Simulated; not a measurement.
# 1T-CaBr2 monolayer in a perpendicular field

What dipole does a perpendicular field induce in the 1T-CaBr2 monolayer, and does the gap follow? A positive field points along +c.

Calculated with an electronic-structure code; plane-wave DFT, PBEsol-D3(BJ), built-in PAW, in the first sound run; inputs show where later runs differ.

## 1. Set-up

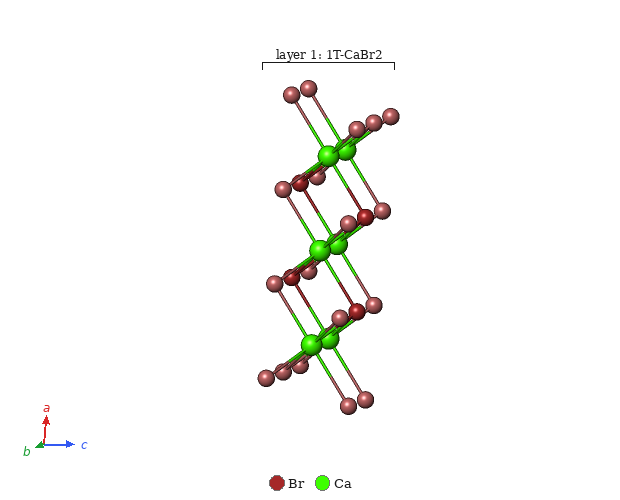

The starting structure, seen from the side, with the c axis across the page (bromine red, calcium green). 2×1×1 cells are drawn. Some periodic images of atoms are drawn too.

The cell holds 3 atoms: 2 Br and 1 Ca. Cell: a = 4.270 Å, b = 4.270 Å, c = 37.024 Å, α = 90.0°, β = 90.0°, γ = 120.0°. Vacuum lies along c.

## 2. Relaxing the slab

The starting cell is a guess, so the in-plane lattice and the atoms are relaxed first, with the slab cut off from its images along the normal.

Contents of input.yaml:

```yaml
crystal:
  lattice:
    - [4.27, 0.0, 0.0]
    - [-2.135, 3.6979284742, 0.0]
    - [0.0, 0.0, 37.0239250443]
  atoms:
    - { symbol: Br, position: [0.6666666667, 0.3333333333, 0.4591625545] }
    - { symbol: Ca, position: [0.0, 0.0, 0.5] }
    - { symbol: Br, position: [0.3333333333, 0.6666666667, 0.5408374455] }
  periodic: [true, true, false]
kpoints:
  mp_grid: { grid: [12, 12, 1] }
hamiltonian:
  xc: pbesol
  dispersion: d3bj
scf:
  occupations: { method: fermi_dirac, width: 0.05 }
  convergence: { dr2_threshold: 1.0e-09 }
relax:
  f_tol: 0.004
  max_steps: 90
  cell: {}
output:
  write_potential: true
  write_density: true
  volumetric_format: npy
```

Command:

```sh
$ dft run input.yaml --threads 4 --pin off --max-ram 6144MiB --backend cpu --events-out ev --progress --plain --runs-dir out
```

Numbers of over 12 decimals in the logs are rounded to 6 here.

What it wrote:

```text
Warning: relax.cell: scf.convergence.dr2_threshold = 1e-9 eV is looser than the 1.7686320008e-10 eV advised for a relaxation that steers and ends on the stress (1e-10 eV for each atom of the cell: 3, times the square of relax.cell.stress_2d_tol = 0.05 N/m over 13.0 Å (the atoms' height at the walk's start and 5 Å past either face), 3.839e-2 GPa, over a crystal's default 0.05). What an SCF threshold leaves in a stress goes as its square root, and in the free energy as the threshold itself, and one threshold admits the most on a small cell: [figures from the program's tests cut] Set scf.convergence.dr2_threshold to 1.7686320008e-10 eV or tighter. [rest of the remark cut]
Engine: dft, x86_64-unknown-linux-gnu
Pseudopotentials: kind: paw
Pseudopotential: Br, paw, valence charge 7, recommended cutoff 420 eV (normal), Br.paw
Pseudopotential: Ca, paw, valence charge 10, recommended cutoff 420 eV (normal), Ca.paw
Functional definition: PBEsol
  exchange = pbesol_x
  correlation = pbesol_c
Crystal: 3 atoms, lattice volume = 584.613 Å³
Basis set: ecut = 420 eV, 11361 PW (Γ), exchange–correlation on 60×60×500 points (8 copies of the dense FFT grid, shifted against one another)
Bands: 16, of which v1, the nominal top of the filled ones, is band 12 counted from 1 (11 counted from 0)
Symmetry: 12 space group operations
Space group: P-3m1 (ITA 164), of the structure as read, at distance tolerance 8.4e-5 Å
k-points: 19 of 144
Non-local potential: Br, projectors of the file, l = 0: 2, l = 1: 2, l = 2: 2
Non-local potential: Ca, projectors of the file, l = 0: 3, l = 1: 2, l = 2: 2
PAW form: soft (Blöchl's): semilocal exchange-correlation on the pseudo side does not see the compensation charge
PAW frozen core: Br, regenerated for the run's functional, and the local potential with it (the file was generated under x = pbe(κ = 0.804, μ = 0.219515), c = pbe(β = 0.066725))
PAW frozen core: Ca, regenerated for the run's functional, and the local potential with it (the file was generated under x = pbe(κ = 0.804, μ = 0.219515), c = pbe(β = 0.066725))
PAW one-centre angular grid: Br, 110 points (default); XC on 64 Gauss nodes
PAW one-centre angular grid: Ca, 110 points (default); XC on 64 Gauss nodes
Initial density: superposition of atomic densities (neutral atoms: chi_scale 0, normalization atom), corrected by the library's trained network
Initial wavefunctions: pseudopotential atomic-orbital guess
Functional: x = pbesol(κ = 0.804, μ = 0.123457), c = pbesol(β = 0.046)
SCF iter   1: F=—  HF=-7273.230976 eV  |F-HF|=—  |Δ(HF+E_count)|=         —  Δρ=7.89e-4  dr2=6.33e-3  ethr=1.77e-3  ⟨swp⟩=21.7  Hψ=3927  notcnv=0
preconditioner: auto → Resta (q_TF=auto, 1.602 Å⁻¹)  ε∞=1.4  [insulator: Δε(μ)=4.946 eV  Ē_g=9.995 eV  σ=0.050 eV  W_gap=1.00  n_scr=18 (ndim 8)  ℏωp=6.1 eV  f_vac=0.809  D(μ)=0.00/eV (n_scr^D=0)  ε∞_Penn≈1.4  vacuum switching on, ρ_ref=7.2e-3 e/Å³]
SCF iter   2: F=—  HF=-7273.231343 eV  |F-HF|=—  |Δ(HF+E_count)|=   3.67e-4  Δρ=4.26e-4  dr2=8.28e-4  ethr=2.64e-5  ⟨swp⟩=2.9  Hψ=813  notcnv=0
SCF iter   3: F=—  HF=-7273.231330 eV  |F-HF|=—  |Δ(HF+E_count)|=   1.34e-5  Δρ=1.48e-4  dr2=1.61e-4  ethr=3.45e-6  ⟨swp⟩=2.8  Hψ=680  notcnv=0
SCF iter   4: F=—  HF=-7273.231382 eV  |F-HF|=—  |Δ(HF+E_count)|=   5.23e-5  Δρ=3.93e-5  dr2=5.54e-6  ethr=6.69e-7  ⟨swp⟩=2.5  Hψ=456  notcnv=0
SCF iter   5: F=—  HF=-7273.231388 eV  |F-HF|=—  |Δ(HF+E_count)|=   5.72e-6  Δρ=9.38e-6  dr2=9.58e-7  ethr=2.31e-8  ⟨swp⟩=2.7  Hψ=585  notcnv=0
SCF iter   6: F=—  HF=-7273.231164 eV  |F-HF|=—  |Δ(HF+E_count)|=   2.24e-4  Δρ=1.71e-6  dr2=2.13e-8  ethr=3.99e-9  ⟨swp⟩=3.2  Hψ=629  notcnv=0
SCF iter   7: F=—  HF=-7273.231164 eV  |F-HF|=—  |Δ(HF+E_count)|=   2.95e-8  Δρ=7.01e-7  dr2=2.27e-9  ethr=8.88e-11  ⟨swp⟩=2.6  Hψ=598  notcnv=0
SCF iter   8: F=-7273.231164 eV  HF=-7273.231164 eV  |F-HF|=2.57e-10  |Δ(HF+E_count)|=   4.93e-9  Δρ=9.32e-8  dr2=3.68e-11  ethr=4.17e-12  ⟨swp⟩=10.9  Hψ=2233  notcnv=0
SCF 1 converged in 8 iterations: F = -7273.231164 eV  dr2 = 3.68e-11
  greatest PAW one-centre occupation: 0.995 electrons in one spin orbital (limit 2), on the Ca atom at site 1 (counted from 0), in its partial waves of l = 0
relax step   1: F+E_penalty+E_count = -7273.23116356 eV  Δ(F+E_penalty+E_count) = +0.000e0 eV  max|allowed force component| = 1.106e-2 eV/Å  Δτ_max = 0.0000 Å  P = -0.819 N/m  Ω = 584.613 Å³  fix = [c, alpha, beta]  reactions: c -0.000 N/m  (8 SCF iters, accepted)
Crystal: 3 atoms, lattice volume = 573.762 Å³
Basis set: ecut = 420 eV, 11145 PW (Γ), exchange–correlation on 60×60×500 points (8 copies of the dense FFT grid, shifted against one another)
Initial density: handed on by an earlier stage of this run
Initial wavefunctions: those handed on with the density
iter 1 solved again at ethr=1.58e-6 eV; its pass at ethr=3.10e-3 eV (dr2=3.79e-4 eV) is discarded
SCF iter   1: F=—  HF=-7273.244163 eV  |F-HF|=—  |Δ(HF+E_count)|=         —  Δρ=2.26e-4  dr2=4.89e-4  ethr=1.58e-6  ⟨swp⟩=4.3  Hψ=3472  notcnv=0
preconditioner: auto → Resta (q_TF=auto, 1.607 Å⁻¹)  ε∞=1.4  [insulator: Δε(μ)=4.966 eV  Ē_g=10.044 eV  σ=0.050 eV  W_gap=1.00  n_scr=18 (ndim 8)  ℏωp=6.2 eV  f_vac=0.808  D(μ)=0.00/eV (n_scr^D=0)  ε∞_Penn≈1.4  vacuum switching on, ρ_ref=7.3e-3 e/Å³]
SCF iter   2: F=—  HF=-7273.244071 eV  |F-HF|=—  |Δ(HF+E_count)|=   9.25e-5  Δρ=1.16e-4  dr2=1.13e-4  ethr=1.58e-6  ⟨swp⟩=2.8  Hψ=512  notcnv=0
SCF iter   3: F=—  HF=-7273.244079 eV  |F-HF|=—  |Δ(HF+E_count)|=   7.74e-6  Δρ=4.13e-5  dr2=2.82e-5  ethr=4.72e-7  ⟨swp⟩=2.8  Hψ=541  notcnv=0
SCF iter   4: F=—  HF=-7273.244059 eV  |F-HF|=—  |Δ(HF+E_count)|=   1.93e-5  Δρ=1.01e-5  dr2=3.96e-7  ethr=1.18e-7  ⟨swp⟩=2.5  Hψ=466  notcnv=0
SCF iter   5: F=—  HF=-7273.243839 eV  |F-HF|=—  |Δ(HF+E_count)|=   2.20e-4  Δρ=2.23e-6  dr2=2.60e-8  ethr=1.65e-9  ⟨swp⟩=2.9  Hψ=616  notcnv=0
SCF iter   6: F=-7273.243839 eV  HF=-7273.243839 eV  |F-HF|=8.93e-10  |Δ(HF+E_count)|=   6.97e-9  Δρ=4.68e-7  dr2=8.38e-10  ethr=4.17e-12  ⟨swp⟩=9.7  Hψ=2597  notcnv=0
SCF 2 converged in 6 iterations: F = -7273.243839 eV  dr2 = 8.38e-10
relax step   2: F+E_penalty+E_count = -7273.24383905 eV  Δ(F+E_penalty+E_count) = -1.268e-2 eV  max|allowed force component| = 1.603e-2 eV/Å  Δτ_max = 0.0215 Å  P = -0.615 N/m  Ω = 573.762 Å³  energy of the carried Pulay correction = +1.199e-4 eV  fix = [c, alpha, beta]  reactions: c -0.000 N/m  (6 SCF iters, accepted)
Crystal: 3 atoms, lattice volume = 544.971 Å³
Basis set: ecut = 420 eV, 10539 PW (Γ), exchange–correlation on 60×60×500 points (8 copies of the dense FFT grid, shifted against one another)
iter 1 solved again at ethr=5.25e-5 eV; its pass at ethr=3.10e-3 eV (dr2=1.26e-2 eV) is discarded
SCF iter   1: F=—  HF=-7273.252631 eV  |F-HF|=—  |Δ(HF+E_count)|=         —  Δρ=7.33e-4  dr2=1.34e-2  ethr=5.25e-5  ⟨swp⟩=3.4  Hψ=3392  notcnv=0
preconditioner: auto → Resta (q_TF=auto, 1.621 Å⁻¹)  ε∞=1.4  [insulator: Δε(μ)=4.808 eV  Ē_g=10.155 eV  σ=0.050 eV  W_gap=1.00  n_scr=18 (ndim 8)  ℏωp=6.4 eV  f_vac=0.807  D(μ)=0.00/eV (n_scr^D=0)  ε∞_Penn≈1.4  vacuum switching on, ρ_ref=7.5e-3 e/Å³]
SCF iter   2: F=—  HF=-7273.249142 eV  |F-HF|=—  |Δ(HF+E_count)|=   3.49e-3  Δρ=3.52e-4  dr2=1.40e-3  ethr=5.25e-5  ⟨swp⟩=2.4  Hψ=531  notcnv=0
SCF iter   3: F=—  HF=-7273.248868 eV  |F-HF|=—  |Δ(HF+E_count)|=   2.74e-4  Δρ=1.48e-4  dr2=1.83e-4  ethr=5.83e-6  ⟨swp⟩=3.4  Hψ=554  notcnv=0
SCF iter   4: F=—  HF=-7273.248886 eV  |F-HF|=—  |Δ(HF+E_count)|=   1.78e-5  Δρ=3.25e-5  dr2=6.80e-6  ethr=7.62e-7  ⟨swp⟩=2.8  Hψ=569  notcnv=0
SCF iter   5: F=—  HF=-7273.248875 eV  |F-HF|=—  |Δ(HF+E_count)|=   1.03e-5  Δρ=8.94e-6  dr2=3.69e-7  ethr=2.83e-8  ⟨swp⟩=2.6  Hψ=654  notcnv=0
SCF iter   6: F=—  HF=-7273.248653 eV  |F-HF|=—  |Δ(HF+E_count)|=   2.22e-4  Δρ=2.27e-6  dr2=3.21e-8  ethr=1.54e-9  ⟨swp⟩=3.1  Hψ=587  notcnv=0
SCF iter   7: F=-7273.248653 eV  HF=-7273.248653 eV  |F-HF|=5.82e-10  |Δ(HF+E_count)|=  7.40e-10  Δρ=4.40e-7  dr2=7.29e-10  ethr=4.17e-12  ⟨swp⟩=10.5  Hψ=2769  notcnv=0
SCF 3 converged in 7 iterations: F = -7273.248653 eV  dr2 = 7.29e-10
relax step   3: F+E_penalty+E_count = -7273.24865306 eV  Δ(F+E_penalty+E_count) = -4.814e-3 eV  max|allowed force component| = 1.916e-1 eV/Å  Δτ_max = 0.0079 Å  P = +0.533 N/m  Ω = 544.971 Å³  energy of the carried Pulay correction = +4.492e-4 eV  fix = [c, alpha, beta]  reactions: c +0.000 N/m  (7 SCF iters, accepted)
[...]
relax step   4: F+E_penalty+E_count = -7273.25183040 eV  Δ(F+E_penalty+E_count) = -3.177e-3 eV  max|allowed force component| = 1.231e-1 eV/Å  Δτ_max = 0.0806 Å  P = -0.031 N/m  Ω = 539.396 Å³  energy of the carried Pulay correction = +5.149e-4 eV  fix = [c, alpha, beta]  reactions: c -0.000 N/m  (8 SCF iters, accepted)
[...]
relax step   5: F+E_penalty+E_count = -7273.25689859 eV  Δ(F+E_penalty+E_count) = -5.068e-3 eV  max|allowed force component| = 1.558e-3 eV/Å  Δτ_max = 0.0417 Å  P = +0.051 N/m  Ω = 546.617 Å³  energy of the carried Pulay correction = +4.299e-4 eV  fix = [c, alpha, beta]  reactions: c +0.000 N/m  (7 SCF iters, accepted)
[...]
relax step   6: F+E_penalty+E_count = -7273.25695069 eV  Δ(F+E_penalty+E_count) = -5.210e-5 eV  max|allowed force component| = 7.653e-4 eV/Å  Δτ_max = 0.0030 Å  P = -0.002 N/m  Ω = 548.480 Å³  energy of the carried Pulay correction = +4.082e-4 eV  fix = [c, alpha, beta]  reactions: c -0.000 N/m  (5 SCF iters, accepted)
Initial wavefunctions: pseudopotential atomic-orbital guess (no wavefunctions were taken with the density)
iter 1 solved again at ethr=5.68e-7 eV; its pass at ethr=3.10e-3 eV (dr2=1.36e-4 eV) is discarded
SCF iter   1: F=—  HF=-7273.256543 eV  |F-HF|=—  |Δ(HF+E_count)|=         —  Δρ=1.65e-5  dr2=2.01e-7  ethr=5.68e-7  ⟨swp⟩=6.2  Hψ=5116  notcnv=0
eigensolver tolerance schedule: the retry pair's looser diagonalisation over-reported the residual by 678.17 of it (diagonalisation noise at 0.14 of the residual, at the tolerance the schedule requests for it); recorded, not acted on — ethr = c·dr2/N_el stays at c = 1.0e-1
preconditioner: auto → Resta (q_TF=auto, 1.620 Å⁻¹)  ε∞=1.4  [insulator: Δε(μ)=4.819 eV  Ē_g=10.155 eV  σ=0.050 eV  W_gap=1.00  n_scr=18 (ndim 8)  ℏωp=6.3 eV  f_vac=0.806  D(μ)=0.00/eV (n_scr^D=0)  ε∞_Penn≈1.4  vacuum switching on, ρ_ref=7.5e-3 e/Å³]
SCF iter   2: F=—  HF=-7273.256506 eV  |F-HF|=—  |Δ(HF+E_count)|=   3.65e-5  Δρ=8.29e-6  dr2=4.98e-8  ethr=8.36e-10  ⟨swp⟩=3.9  Hψ=834  notcnv=0
SCF iter   3: F=—  HF=-7273.256507 eV  |F-HF|=—  |Δ(HF+E_count)|=   2.48e-7  Δρ=9.27e-7  dr2=6.87e-9  ethr=2.08e-10  ⟨swp⟩=2.7  Hψ=590  notcnv=0
SCF iter   4: F=-7273.256507 eV  HF=-7273.256507 eV  |F-HF|=6.55e-11  |Δ(HF+E_count)|=   1.81e-9  Δρ=3.23e-7  dr2=3.29e-10  ethr=4.17e-12  ⟨swp⟩=16.3  Hψ=2933  notcnv=0
SCF 7 converged in 4 iterations: F = -7273.256507 eV  dr2 = 3.29e-10
relax step   7: F+E_penalty+E_count = -7273.25650671 eV  Δ(F+E_penalty+E_count) = +4.440e-4 eV  max|allowed force component| = 7.327e-4 eV/Å  Δτ_max = 0.0000 Å  P = -0.001 N/m  Ω = 548.480 Å³  fix = [c, alpha, beta]  reactions: c -0.000 N/m  stress off target by 1.17e-3 N/m on what of the cell is left free  SCF on the basis re-selected at this cell (its energy is not comparable with the rows above)  (4 SCF iters)
basis re-selected at this cell: Δ(F+E_penalty+E_count) = +4.440e-4 eV, ΔP = +0.001 N/m vs the last step (what re-selecting the basis moved, of the pressure what is left beyond the Pulay correction that the steps carried, after the strain that the cell walked since its last selection, with what the two solves' SCF thresholds leave and, on support functions, any second-order correction that the steps lacked; it is no m [...]
SCF converged after 4 iterations
Free energy (F): -7273.256507 eV
Harris-Foulkes:  -7273.256507 eV  (|F-HF|=6.55e-11)
Internal energy: -7273.256507 eV  (E = F + TS)
E sigma→0 (E₀):  -7273.256507 eV
Fermi energy:    -5.136444 eV
--- Per-component energies (eV) ---
  E_band       = -436.989145
  E_kinetic    = 546.115110
  E_local      = -28428.267802  (includes V_loc(G=0)·N_el)
  E_nonlocal   = 205.912104
  E_hartree    = 13853.420373
  E_xc         = -660.089150
  E_vxc        = -379.463635  (∫ρ·V_xc dr)
  E_paw        = -5242.462825  (= ΣΔE_a)
  E_vpaw       = -88.126147  (= ΣTr[D̂ρ^β])
  E_aug_tail   = -0.000006  (compensation charges beyond the density's cutoff)
  E_ewald      = 12452.261559
  E_disp       = -0.449204  (pairwise vdW)
  E_core_change = 0.303335  (= ΣΔE_core)
  E_smearing   = -0.000000  (= −TS)
  E_closure    = 0.000000  (closes the sum)
  Σ components = -7273.256507   (vs F -7273.256507, Δ=0.00e0)
--- Forces (eV/Å), atoms counted from 1 ---
  atom   1  Br     0.00000000     0.00000000     0.00073271
  atom   2  Ca     0.00000000     0.00000000     0.00000000
  atom   3  Br    -0.00000000    -0.00000000    -0.00073271
  max |Σ_I F_I| component: 8.24e-32 eV/Å
--- 2D stress c σ (N/m, compression-positive) ---
       -0.001173       0.000000      -0.000000
        0.000000      -0.001173      -0.000000
       -0.000000      -0.000000      -0.000000
  P = ½ c Tr σ = -0.0012 N/m
--- Band table (eV; the first three rows and the last of 19) ---
  k-point 0: bands = [... 8 lower, -8.3056, -7.8281, -7.5512, -7.5512, -2.1962, -1.8185, -1.8185, -1.4699]
  k-point 1: bands = [... 8 lower, -8.3053, -7.7496, -7.7166, -7.5939, -2.0240, -1.8555 (-1.8555°), -1.7361, -1.4543]
  k-point 2: bands = [... 8 lower, -8.3042, -8.0991, -7.7064, -7.6771, -2.1471, -1.5148, -1.4095, -1.3709]
  k-point 18: bands = [... 8 lower, -9.1056, -8.4367, -8.2033, -8.2033, -1.4648, -1.3533, -1.3533, -0.1184]
  ° read free of the cell's end (the report's vacuum.weakly_bound_levels)
--- Relaxed structure (6 steps of the walk, 6 accepted, 1 SCFs on fresh bases) ---
  F+E_penalty+E_count = -7273.25650671 eV   max|allowed force component| = 7.327e-4 eV/Å   (the final SCF, on the basis selected at the relaxed cell)
  cell:  # Å, volume = 548.4796 Å³
    - [4.135935, 0.0, 0]
    - [-2.067967, 3.581825, 0]
    - [0, 0, 37.0239250443]
  atoms:
    - { symbol: Br, position: [0.666667, 0.333333, 0.457397] }
    - { symbol: Ca, position: [0, 0, 0.5] }
    - { symbol: Br, position: [0.333333, 0.666667, 0.542603] }
```

The job ended after 22 s (4 threads of Intel Xeon Platinum 8259CL at 2.50GHz (Skylake/Cascade Lake), shared host; peak memory 0.86 GiB; 84 s of CPU time).

Step by step:

```csv
step,energy less that of the first step (eV),largest force component (eV/Å),volume (Å³)
1,0.0000,0.0111,584.61
2,-0.0127,0.0160,573.76
3,-0.0175,0.1916,544.97
4,-0.0207,0.1231,539.40
5,-0.0257,0.0016,546.62
6,-0.0258,0.0008,548.48
7*,-0.0253,0.0007,548.48
```

Relaxation steps marked * repeat the geometry before them on a plane-wave basis chosen anew for their cell, so energy and pressure can jump there.

The run keeps the 12 symmetry operations that it works with, so distortions that break them were not tested.

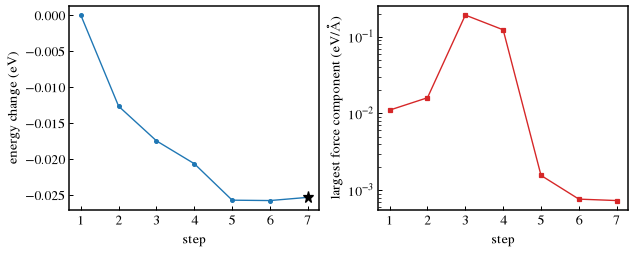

Energy and largest force along the relaxation. Stars mark steps on a basis chosen anew.

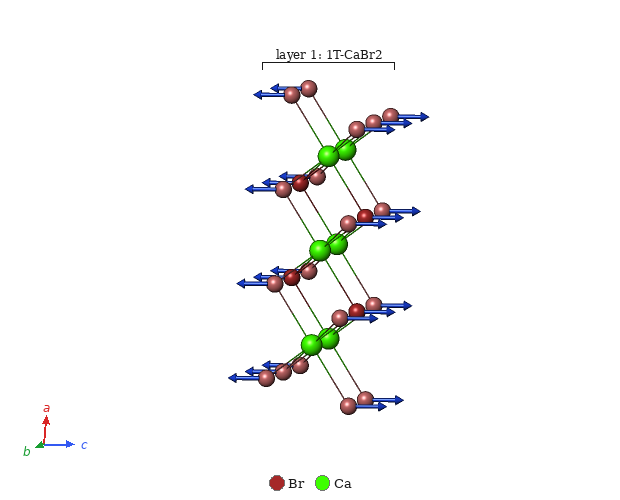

Displacements in the relaxation, exaggerated, measured against the changing cell; the longest in the cell stands for 0.07 Å. 2×1×1 cells are drawn. Some periodic images of atoms are drawn too.

| cell as run | before | after | change |
| --- | --- | --- | --- |
| a (Å) | 4.270 | 4.136 | -3.1 % |
| b (Å) | 4.270 | 4.136 | -3.1 % |

The atoms that moved most (Å, along periodic axes as changes of fractional coordinates times the final cell, across vacuum about the mean position):

| atom | dx | dy | dz | length |
| --- | --- | --- | --- | --- |
| Br3 | 0.000 | 0.000 | 0.065 | 0.065 |
| Br1 | 0.000 | 0.000 | -0.065 | 0.065 |

Final coordinates:

```cif
data_structure
_symmetry_space_group_name_H-M 'P 1'
_symmetry_Int_Tables_number 1
_cell_length_a 4.1359
_cell_length_b 4.1359
_cell_length_c 37.0239
_cell_angle_alpha 90.000
_cell_angle_beta 90.000
_cell_angle_gamma 120.000
_cell_volume 548.48
loop_
_atom_site_label
_atom_site_type_symbol
_atom_site_fract_x
_atom_site_fract_y
_atom_site_fract_z
_atom_site_occupancy
Br1 Br 0.66667 0.33333 0.45740 1
Ca2 Ca 0.00000 0.00000 0.50000 1
Br3 Br 0.33333 0.66667 0.54260 1
```

Numbers from this step:

| Quantity | Value |
| --- | --- |
| gap on the k-mesh | 4.819 eV |

The lattice constant a goes from 4.270 to 4.136 Å.

[end of part 1 of 4]

[Logs are printed without paths, hosts, clocks, repeated set-up lines and the standing remarks that a program may print on its own settings, such as how far it seeks lower states.]

[Hosts, paths, dates, database ids (printed as entryN), source tags and the programs' standing remarks are cut or masked in the printed files.]

[Maps of the electrostatic potential energy from the program leave out the sawtooth potential of an applied field or a dipole correction, so their vacuum need not be flat; planar profiles and work functions include it.]
